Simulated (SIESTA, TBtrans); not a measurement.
# Transport through 17 atomic layers of AlAs(001), As-terminated, between Fe(100) leads (relaxed at zero bias, lead layers held), part 2 of 4

Which level of theory is enough for the transmission of 17 atomic layers of AlAs(001), As-terminated, between Fe(100) leads (relaxed at zero bias, lead layers held)? The current runs along the third cell vector; the first and last atoms are layers of the leads.

SIESTA 5.4.2 and TBtrans 5.4.2; PBE, numerical atomic orbitals (DZP), PseudoDojo norm-conserving files converted to PSML; other levels are named step by step (the session's first sound run).

So far. Step 2 (Relaxation with the leads held): The path lists 3 of the run's 4 geometries; the energy of the last one is missing from the table. From the first geometry to the last the energy changes by -0.0641 eV. Step 3 (The electrode): SIESTA lists orbital radii in bohr. The longest on the lead's atoms, 6.58 bohr, is 3.48 Å, so two such orbitals overlap up to 6.96 Å; the nearest atoms of layers two apart are 10.11 Å apart.

### 4. The junction at zero bias, case PBE, DZP, periodic

This step: PBE, numerical atomic orbitals (DZP), PseudoDojo norm-conserving files converted to PSML; periodic run of the junction (SIESTA 5.4.2).

System of this step: 17 atomic layers of AlAs(001), As-terminated, between Fe(100) leads as built, then relaxed. The cell holds 51 atoms: 34 Fe, 9 As and 8 Al. Cell: a = 4.002 Å, b = 4.002 Å, c = 49.101 Å, α = 90.0°, β = 90.0°, γ = 90.0°. Regions: left electrode layer, 12 atoms (12 Fe); scattering region, 27 atoms (10 Fe, 9 As and 8 Al); right electrode layer, 12 atoms (12 Fe). The structure's axis is c.

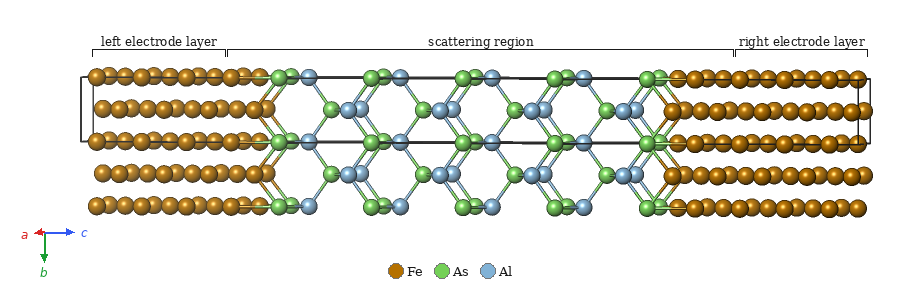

The cell of this step (iron orange, arsenic green, aluminium light blue). 1×2×1 cells are drawn. Some periodic images of atoms are drawn too.

The junction runs as a periodic cell, and its Hamiltonian is saved for the transmission.

The input, DEV.fdf:

```
SystemLabel DEV
NumberOfAtoms 51
NumberOfSpecies 3
%block ChemicalSpeciesLabel
  1 26 Fe
  2 33 As
  3 13 Al
%endblock ChemicalSpeciesLabel
LatticeConstant 1.0 Ang
%block LatticeVectors
  4.002224 0.000000 0.000000
  0.000000 4.002224 0.000000
  0.000000 0.000000 49.100556
%endblock LatticeVectors
AtomicCoordinatesFormat Ang
%block AtomicCoordinatesAndAtomicSpecies
  0.000000 0.000000 0.707500 1
  2.001112 2.001112 0.707500 1
  2.001112 0.000000 2.122500 1
  0.000000 2.001112 2.122500 1
  0.000000 0.000000 3.537500 1
  2.001112 2.001112 3.537500 1
  2.001112 0.000000 4.952500 1
  0.000000 2.001112 4.952500 1
  0.000000 0.000000 6.367500 1
  2.001112 2.001112 6.367500 1
  2.001112 0.000000 7.782500 1
  0.000000 2.001112 7.782500 1
  -0.000000 0.000000 9.189755 1
  2.001112 2.001112 9.188680 1
  2.001112 0.000000 10.613113 1
  0.000000 2.001112 10.654408 1
  0.000000 0.000000 12.211918 2
  2.001112 0.000000 13.720136 3
  2.001112 2.001112 15.143368 2
  0.000000 2.001112 16.599850 3
  -0.000000 0.000000 18.048654 2
  2.001112 0.000000 19.498671 3
  2.001112 2.001112 20.946864 2
  0.000000 2.001112 22.394465 3
  0.000000 0.000000 23.841852 2
  2.001112 0.000000 25.291032 3
  2.001112 2.001112 26.740313 2
  0.000000 2.001112 28.186798 3
  0.000000 0.000000 29.635120 2
  2.001112 0.000000 31.085666 3
  2.001112 2.001112 32.543921 2
  0.000000 2.001112 33.966028 3
  0.000000 -0.000000 35.475716 2
  2.001112 0.000000 37.030746 1
  0.000000 2.001112 37.074779 1
  0.000000 0.000000 38.494227 1
  2.001112 2.001112 38.495455 1
  2.001112 0.000000 39.905301 1
  0.000000 2.001112 39.908096 1
  0.000000 0.000000 41.318056 1
  2.001112 2.001112 41.318056 1
  2.001112 0.000000 42.733056 1
  0.000000 2.001112 42.733056 1
  0.000000 0.000000 44.148056 1
  2.001112 2.001112 44.148056 1
  2.001112 0.000000 45.563056 1
  0.000000 2.001112 45.563056 1
  0.000000 0.000000 46.978056 1
  2.001112 2.001112 46.978056 1
  2.001112 0.000000 48.393056 1
  0.000000 2.001112 48.393056 1
%endblock AtomicCoordinatesAndAtomicSpecies
%block DM.InitSpin
  1 2.50
  2 2.50
  3 2.50
  4 2.50
  5 2.50
  6 2.50
  7 2.50
  8 2.50
  9 2.50
  10 2.50
  11 2.50
  12 2.50
  13 2.50
  14 2.50
  15 2.50
  16 2.50
  34 2.50
  35 2.50
  36 2.50
  37 2.50
  38 2.50
  39 2.50
  40 2.50
  41 2.50
  42 2.50
  43 2.50
  44 2.50
  45 2.50
  46 2.50
  47 2.50
  48 2.50
  49 2.50
  50 2.50
  51 2.50
%endblock DM.InitSpin
XC.Functional GGA
XC.Authors PBE
PAO.BasisSize DZP
PAO.EnergyShift 0.01 Ry
PAO.SplitNorm 0.15
Mesh.Cutoff 300 Ry
ElectronicTemperature 300 K
Spin polarized
MaxSCFIterations 200
SCF.MustConverge true
SCF.DM.Tolerance 0.0001
SCF.H.Tolerance 0.001 eV
SCF.Mixer.Method Pulay
SCF.Mixer.Weight 0.05
SCF.Mixer.History 10
WriteMullikenPop 1
%block kgrid.MonkhorstPack
  6 0 0 0.0
  0 6 0 0.0
  0 0 2 0.0
%endblock kgrid.MonkhorstPack
%block TS.Elecs
  Left
  Right
%endblock TS.Elecs
%block TS.Elec.Left
  HS ELEC.TSHS
  DM-init bulk
  chemical-potential Left
  semi-inf-direction -A3
  electrode-position 1
  bulk true
  Eta 0.0001 eV
  Out-of-core false
  tbt.Out-of-core false
%endblock TS.Elec.Left
%block TS.Elec.Right
  HS ELEC.TSHS
  DM-init bulk
  chemical-potential Right
  semi-inf-direction +A3
  electrode-position end -1
  bulk true
  Eta 0.0001 eV
  Out-of-core false
  tbt.Out-of-core false
%endblock TS.Elec.Right
%block TS.ChemPots
  Left
  Right
%endblock TS.ChemPots
%block TS.ChemPot.Left
  mu V/2
  contour.eq
    begin
      C-Left
      T-Left
    end
%endblock TS.ChemPot.Left
%block TS.Contour.C-Left
  part circle
  from -110.0 eV + V/2 to -10 kT + V/2
  points 40
  method g-legendre
%endblock TS.Contour.C-Left
%block TS.Contour.T-Left
  part tail
  from prev to inf
  points 10
  method g-fermi
%endblock TS.Contour.T-Left
%block TS.ChemPot.Right
  mu -V/2
  contour.eq
    begin
      C-Right
      T-Right
    end
%endblock TS.ChemPot.Right
%block TS.Contour.C-Right
  part circle
  from -110.0 eV - V/2 to -10 kT - V/2
  points 40
  method g-legendre
%endblock TS.Contour.C-Right
%block TS.Contour.T-Right
  part tail
  from prev to inf
  points 10
  method g-fermi
%endblock TS.Contour.T-Right
TS.Elecs.Neglect.Principal true
TS.Contours.Eq.Pole 2.5 eV
%block TS.Contours.nEq
  neq
%endblock TS.Contours.nEq
%block TS.Contour.nEq.neq
  part line
  from -|V|/2 - 5 kT to |V|/2 + 5 kT
  delta 0.02 eV
  method mid-rule
%endblock TS.Contour.nEq.neq
SaveElectrostaticPotential true
DM.UseSaveDM true
SolutionMethod diagon
TS.HS.Save true
```

On the command line:

```bash
$ OMP_NUM_THREADS=1 mpirun -n 8 siesta DEV.fdf > periodic.scf0.out
```

The program printed:

```text
[set-up: chosen lines alone; mixer, timer, moment and ruler lines and repeats of a warning are left out throughout]
                           *  WELCOME TO SIESTA  *
reinit: Reading from file DEV.fdf
reinit: System Label: DEV
Semicore shell(s) with  8 electrons included in the valence for Fe
Semicore shell(s) with 10 electrons included in the valence for As
# WARNING: This information might be incomplete!
siesta: System type = bulk
initatomlists: Number of atoms, orbitals, and projectors:     51   912   918
redata: Spin configuration                          = collinear
redata: Mesh Cutoff                                 =   300.0000 Ry
redata: Max. number of SCF Iter                     =      200
Total number of electrons:   703.000000
siesta: k-grid: Number of k-points = 46
Attempting to read DM from file... Failed...
InitMesh: MESH = 48 x 48 x 512 = 1179648
InitMesh: Mesh cutoff (required, used) =   300.000   300.517 Ry
[...]
iscf     Eharris(eV)        E_KS(eV)     FreeEng(eV)     dDmax    Ef(eV) dHmax(eV)
   scf:    1  -141403.856989  -142108.252121  -142108.345592  0.630160 -2.280859 92.191533
   scf:    2   -30414.605554  -106452.833446  -106452.957563  0.578301 -4.636390**********
   scf:    3  -117088.265557  -139148.179426  -139148.280146  0.636434 -2.719498477.879859
   scf:    4  -142853.693373  -142230.390632  -142230.463277  0.417937 -2.845766 83.450029
   scf:    5  -142139.300831  -142232.904337  -142232.979710  0.148970 -2.859455 88.902298
   scf:    6  -142325.466014  -142316.785494  -142316.869010  0.183105 -2.897697 47.517581
   scf:    7  -142342.057153  -142352.264080  -142352.361847  0.125675 -3.230539 30.481257
   scf:    8  -142363.799036  -142364.383869  -142364.482701  0.071663 -3.301001 15.381599
   scf:    9  -142398.849293  -142395.139830  -142395.238268  0.122249 -4.025203 10.386164
   scf:   10  -142400.833288  -142398.881918  -142398.982700  0.023300 -4.142195  8.134577
   scf:   11  -142403.005066  -142401.488827  -142401.591993  0.021853 -4.154766  3.289253
   scf:   12  -142401.653904  -142402.077816  -142402.180808  0.029579 -4.142939  3.904494
   scf:   13  -142402.465339  -142402.347080  -142402.449981  0.004765 -4.133397  1.620030
   scf:   14  -142401.799160  -142402.159850  -142402.260893  0.008630 -4.112861  4.032043
   scf:   15  -142402.372318  -142402.508861  -142402.611893  0.007768 -4.148458  1.218335
   scf:   16  -142402.565949  -142402.573087  -142402.674392  0.006884 -4.134090  1.021452
   scf:   17  -142402.625465  -142402.602640  -142402.703994  0.001894 -4.139012  0.675375
   scf:   18  -142402.706053  -142402.657236  -142402.757827  0.004474 -4.140685  0.410100
   scf:   19  -142402.730504  -142402.696466  -142402.796203  0.003911 -4.135920  0.263388
   scf:   20  -142402.759085  -142402.727620  -142402.826733  0.003688 -4.135061  0.154055
   scf:   21  -142402.771173  -142402.749493  -142402.848173  0.003444 -4.132535  0.227863
   scf:   22  -142402.799503  -142402.774054  -142402.872416  0.005098 -4.130025  0.152844
   scf:   23  -142402.793013  -142402.783749  -142402.881897  0.003462 -4.129275  0.263227
   scf:   24  -142402.792475  -142402.788285  -142402.886384  0.001910 -4.128519  0.131003
[... further lines left out ...]
   scf:   35  -142402.793966  -142402.793885  -142402.892082  0.000717 -4.127290  0.029848
   scf:   36  -142402.794050  -142402.793968  -142402.892190  0.000608 -4.127450  0.022096
   scf:   37  -142402.793994  -142402.793981  -142402.892213  0.000128 -4.127416  0.018586
   scf:   38  -142402.794173  -142402.794072  -142402.892337  0.000853 -4.127417  0.014489
   scf:   39  -142402.794200  -142402.794133  -142402.892423  0.000702 -4.127410  0.015924
   scf:   40  -142402.794240  -142402.794185  -142402.892491  0.000722 -4.127431  0.014157
   scf:   41  -142402.794264  -142402.794221  -142402.892540  0.000611 -4.127421  0.011626
   scf:   42  -142402.794259  -142402.794239  -142402.892564  0.000353 -4.127430  0.009352
   scf:   43  -142402.794257  -142402.794247  -142402.892578  0.000257 -4.127460  0.008171
   scf:   44  -142402.794269  -142402.794257  -142402.892599  0.000442 -4.127511  0.009197
   scf:   45  -142402.794246  -142402.794252  -142402.892609  0.000200 -4.127565  0.007189
   scf:   46  -142402.794254  -142402.794252  -142402.892620  0.000332 -4.127608  0.002919
   scf:   47  -142402.794245  -142402.794248  -142402.892628  0.000249 -4.127623  0.003457
   scf:   48  -142402.794246  -142402.794247  -142402.892627  0.000013 -4.127611  0.004402
   scf:   49  -142402.794241  -142402.794244  -142402.892635  0.000321 -4.127614  0.002075
   scf:   50  -142402.794234  -142402.794238  -142402.892639  0.000289 -4.127630  0.001802
   scf:   51  -142402.794238  -142402.794238  -142402.892639  0.000206 -4.127615  0.002689
   scf:   52  -142402.794225  -142402.794229  -142402.892644  0.000483 -4.127629  0.002214
   scf:   53  -142402.794217  -142402.794223  -142402.892647  0.000115 -4.127635  0.001188
   scf:   54  -142402.794216  -142402.794220  -142402.892649  0.000127 -4.127653  0.001026
   scf:   55  -142402.794216  -142402.794218  -142402.892649  0.000044 -4.127665  0.001102
   scf:   56  -142402.794210  -142402.794214  -142402.892650  0.000070 -4.127690  0.001184
   scf:   57  -142402.794210  -142402.794212  -142402.892650  0.000029 -4.127705  0.001335
   scf:   58  -142402.794213  -142402.794212  -142402.892650  0.000022 -4.127711  0.000785
SCF Convergence by DM+H criterion
max |DM_out - DM_in|         :     0.0000216571
max |H_out - H_in|      (eV) :     0.0007852203
SCF cycle converged after 58 iterations
[...]
siesta: E_KS(eV) =          -142402.7942
[...]
Max    0.254948    constrained
[...]
[... cut ...]
[...]
siesta: Final energy (eV):
siesta:  Band Struct. =  -23764.869328
siesta:       Kinetic =   72209.789869
siesta:       Hartree =  974669.931988
siesta:         Edftu =       0.000000
siesta:       Eso     =       0.000000
siesta:    Ext. field =       0.000000
siesta:         Exch. =  -21300.739108
siesta:         Corr. =   -1219.754315
siesta:     Bulk bias =       0.000000
siesta:   Exch.-corr. =  -22520.493423
siesta:  Ion-electron =-2024615.824307
siesta:       Ion-ion =  857853.801661
siesta:       Ekinion =       0.000000
siesta: D3 dispersion =       0.000000
siesta:         Total = -142402.794212
siesta:         Fermi =      -4.127711
[...]
WARNING: BASIS_ENTHALPY and BASIS_HARRIS_ENTHALPY files are deprecated. They will be removed in future releases.
[...]
Job completed
Job completed
```

Run time: 48 min. Hardware: 8 MPI ranks of Arm Neoverse V2, shared host; peak memory 2.6 GiB.

This step gave:

- free energy: -142402.8926 eV
- Fermi energy: -4.128 eV
- orbitals: 912

Mulliken moment by element, in μB:

| element | atoms | mean | spread (r.m.s.) | least | largest |
| --- | --- | --- | --- | --- | --- |
| Fe | 34 | 2.31 | 0.16 | 2.19 | 2.73 |
| As | 9 | -0.02 | 0.04 | -0.10 | 0.01 |
| Al | 8 | 0.01 | 0.01 | 0.00 | 0.03 |

The atoms farthest from the mean of their element:

| atom | x, y, z (Å) | Mulliken moment (μB) |
| --- | --- | --- |
| Fe15 | 2.00, 0.00, 10.61 | 2.73 |
| Fe35 | 0.00, 2.00, 37.07 | 2.72 |
| Fe16 | 0.00, 2.00, 10.65 | 2.67 |
| Fe34 | 2.00, 0.00, 37.03 | 2.66 |
| Fe37 | 2.00, 2.00, 38.50 | 2.44 |
| Fe14 | 2.00, 2.00, 9.19 | 2.44 |
| Fe50 | 2.00, 0.00, 48.39 | 2.19 |
| Fe51 | 0.00, 2.00, 48.39 | 2.19 |

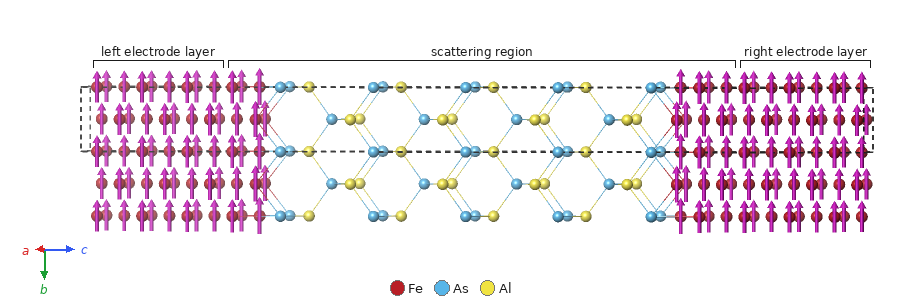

Mulliken moment as arrows, the longest 2.73 μB. Up and down stand for the sign. Arrows give size and sign along the axis of quantisation, drawn up and down the page. 1×2×1 cells are drawn. Some periodic images of atoms are drawn too.

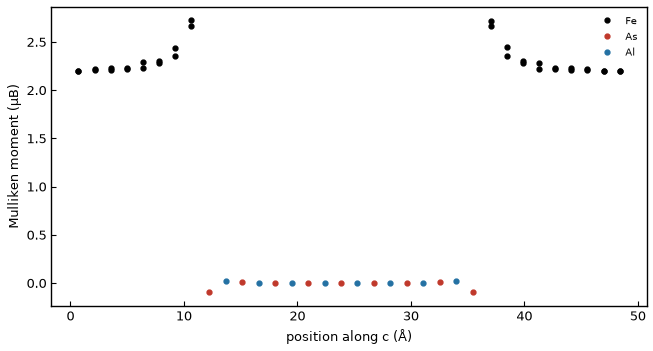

Mulliken moment along the cell.

This run is periodic; the leads' self-energies come in only at the next step.

(Part 2 of 4 ends here.)

[Logs are printed without paths, hosts, clocks, repeated set-up lines and the standing remarks that a program may print on its own settings, such as how far it seeks lower states.]

[Hosts, paths, dates, database ids (printed as entryN), source tags and the programs' standing remarks are cut or masked in the printed files.]

[The hand estimate by Mott's formula is printed only where it lies within 25 % of the full integral.]
